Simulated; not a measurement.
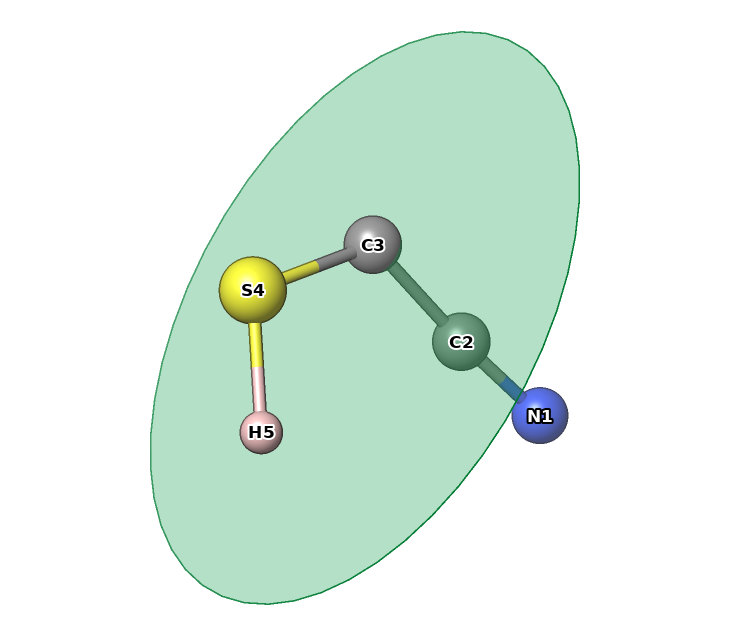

A disc through the centre of mass is drawn in. Distant atoms are faded towards the background colour. The computed structure is the end point of a PBE0-D4/def2-TZVP optimisation. No frequency run is at hand to confirm it as a minimum.

Q: Is the plane of the disc a mirror plane of the structure?

A: No. The point group is Cs, with 1 mirror plane, and this plane isn't one of its mirror planes.

Time and hardware: the PBE0-D4/def2-TZVP run behind this (5 atoms in its input) took 17 s on 2 threads of Arm Neoverse V1. The host was shared, and the program was a development build.
